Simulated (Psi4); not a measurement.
# [CHO3]− (bicarbonate): CEPA(1)/6-31+G(d) (density fitting, Cartesian functions)

What is the energy difference between two shapes of [CHO3]− (bicarbonate) at CEPA(1)/6-31+G* (density fitting, Cartesian functions)? 

Program for the calculation: Psi4 1.11.

2 further runs of the same task are left out: 1 that didn't finish, 1 set aside as unsound or not needed.

**1. The system as given**

[CHO3]− has 5 atoms, charge -1, and is taken as a singlet. As SMILES, `O=C([O-])O`. The coordinates come from a PBE0-D4/def2-TZVPD relaxation. This is one conformer, not always the lowest.

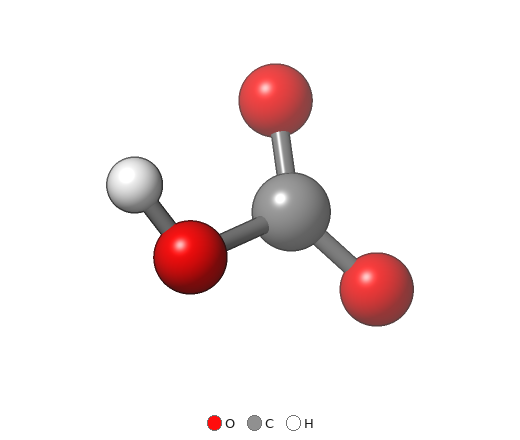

Viewed from a chosen angle; oxygen red, carbon grey, hydrogen white.

**2. A single-point energy at CEPA(1)/6-31+G(d) (density fitting, Cartesian functions)**

The input, cho3.xyz:

```xyz
5
CHO3
O      0.160900    -1.120800    -0.668400
C      0.199300    -0.303100     0.271800
O      0.625100    -0.387700     1.423300
O     -0.358100     0.971500    -0.056000
H     -0.627200     0.840200    -0.970600
```

The input, run.py:

```python
import psi4

psi4.set_memory('1600 MB')
psi4.set_num_threads(1)
psi4.core.set_output_file('run.log', False)

with open('cho3.xyz') as f:
    atoms = ''.join(f.readlines()[2:])
mol = psi4.geometry('-1 1\n' + atoms + 'symmetry c1\nno_reorient\nno_com')

psi4.set_options({
    'basis': '6-31+G*',
    'scf_type': 'df',
    'freeze_core': True,
})

energy_value, wavefunction = psi4.energy('cepa(1)', molecule=mol, return_wfn=True)
print(f'cepa(1) energy: {energy_value:.10f} Eh')
```

Command:

```sh
$ python run.py
```

run.log:

```text
[...]
  Running in c1 symmetry.
[...]
  Nuclear repulsion =  113.495534010708070
[...]
  Multiplicity = 1
[...]
  Nalpha       = 16
  Nbeta        = 16
[...]
    Number of basis functions: 78
[...]
   @DF-RHF iter   1:  -262.90301976219268   -9.54807e-01   9.14432e-03 ADIIS/DIIS
[...]
   @DF-RHF iter  12:  -263.10213167688022   -1.35856e-11   8.75713e-09 DIIS
[...]
    Orbital Energies [Eh]
    ---------------------
    Doubly Occupied:
       1A    -20.398502     2A    -20.317805     3A    -20.313638
       4A    -11.191555     5A     -1.243205     6A     -1.125768
       7A     -1.095711     8A     -0.579699     9A     -0.476852
      10A     -0.445401    11A     -0.418700    12A     -0.383760
      13A     -0.287791    14A     -0.247020    15A     -0.216688
      16A     -0.210921
[...]
  @DF-RHF Final Energy:  -263.10213167688022
   => Energetics <=
    Nuclear Repulsion Energy =            113.4955340107080701
    One-Electron Energy =                -595.2893023381925559
    Two-Electron Energy =                 218.6916366506042380
    Total Energy =                       -263.1021316768802762
[...]
 Multipole Moments:
 ------------------------------------------------------------------------------------
     Multipole            Electronic (a.u.)      Nuclear  (a.u.)        Total (a.u.)
 ------------------------------------------------------------------------------------
 L = 1.  Multiply by 2.5417464519 to convert [e a0] to [Debye]
 Dipole X            :         -8.3364176            7.5434087           -0.7930088
 Dipole Y            :         11.0494803           -9.9671715            1.0823088
 Dipole Z            :        -13.0204330           11.8134339           -1.2069991
 Magnitude           :                                                    1.8047444
[...]
      * SCS-MP2 total energy:                 -263.751881690403
[...]
      * MP2 total energy:                     -263.781777721255
[...]
```

On the terminal:

```text
cepa(1) energy: -263.7894951655 Eh
```

Run time: 6.6 s. Hardware: 1 thread of Intel Xeon Platinum 8375C at 2.90GHz (Ice Lake), shared host; peak memory 0.45 GiB.

**3. The distorted shape, same level**

The input, input.inp:

```
memory 1.6 GB

molecule m {
  -1 1
  O      0.173406    -1.101445    -0.642389
  C      0.223451    -0.279940     0.283354
  O      0.607384    -0.429335     1.438888
  O     -0.357606     0.950557    -0.059983
  H     -0.601770     0.821134    -0.963451
  symmetry c1
  no_reorient
  no_com
}

set scf_type df
set freeze_core true

energy("cepa(1)/6-31+G*")
print_variables()
```

Command:

```sh
$ psi4 input.inp input.out -n 1
```

input.out:

```text
[...]
  Running in c1 symmetry.
[...]
  Nuclear repulsion =  114.565272811140105
[...]
  Multiplicity = 1
[...]
  Nalpha       = 16
  Nbeta        = 16
[...]
    Number of basis functions: 78
[...]
   @DF-RHF iter   1:  -262.90299404475979   -8.68290e-01   9.14329e-03 DIIS/ADIIS
[...]
   @DF-RHF iter  12:  -263.10190281744758   -1.25624e-11   8.11453e-09 DIIS
[...]
    Orbital Energies [Eh]
    ---------------------
    Doubly Occupied:
       1A    -20.399756     2A    -20.309773     3A    -20.308811
       4A    -11.185426     5A     -1.253683     6A     -1.133294
       7A     -1.091035     8A     -0.592356     9A     -0.477836
      10A     -0.448618    11A     -0.424123    12A     -0.381503
      13A     -0.288803    14A     -0.247735    15A     -0.210595
      16A     -0.206370
[...]
  @DF-RHF Final Energy:  -263.10190281744758
   => Energetics <=
    Nuclear Repulsion Energy =            114.5652728111401046
    One-Electron Energy =                -597.4149198316815728
    Two-Electron Energy =                 219.7477442030938732
    Total Energy =                       -263.1019028174475807
[...]
 Multipole Moments:
 ------------------------------------------------------------------------------------
     Multipole            Electronic (a.u.)      Nuclear  (a.u.)        Total (a.u.)
 ------------------------------------------------------------------------------------
 L = 1.  Multiply by 2.5417464519 to convert [e a0] to [Debye]
 Dipole X            :         -8.5658643            7.7940015           -0.7718627
 Dipole Y            :         11.5880645          -10.3940417            1.1940228
 Dipole Z            :        -13.7808814           12.5266184           -1.2542630
 Magnitude           :                                                    1.8959531
[...]
      * SCS-MP2 total energy:                 -263.747833662367
[...]
      * MP2 total energy:                     -263.777627551766
[...]
```

Run time: 6.9 s. Hardware: 1 thread of Intel Xeon Platinum 8375C at 2.90GHz (Ice Lake), shared host; peak memory 0.45 GiB.

**4. Results**

At CEPA(1)/6-31+G* (density fitting, Cartesian functions), 4 core orbitals frozen:

| quantity | value |
| --- | --- |
| first shape: total energy | -263.78950 Eh |
| first shape: HOMO energy (Hartree–Fock orbitals) | -5.74 eV |
| first shape: LUMO energy (Hartree–Fock orbitals) | 6.20 eV |
| first shape: HOMO–LUMO gap (to an unbound level, set by the basis) | 11.94 eV |
| first shape: correlation energy (4 core orbitals frozen) | -687.4 mEh |
| distorted shape: total energy | -263.78579 Eh |
| distorted shape: HOMO energy (Hartree–Fock orbitals) | -5.62 eV |
| distorted shape: LUMO energy (Hartree–Fock orbitals) | 6.18 eV |
| distorted shape: HOMO–LUMO gap (to an unbound level, set by the basis) | 11.80 eV |
| distorted shape: correlation energy (4 core orbitals frozen) | -683.9 mEh |
| energy change with the atoms displaced | 0.101 eV |

In words: With the atoms displaced the energy rises by 0.10 eV (2.3 kcal/mol). The first shape isn't relaxed at this level, so the change isn't measured from a minimum.
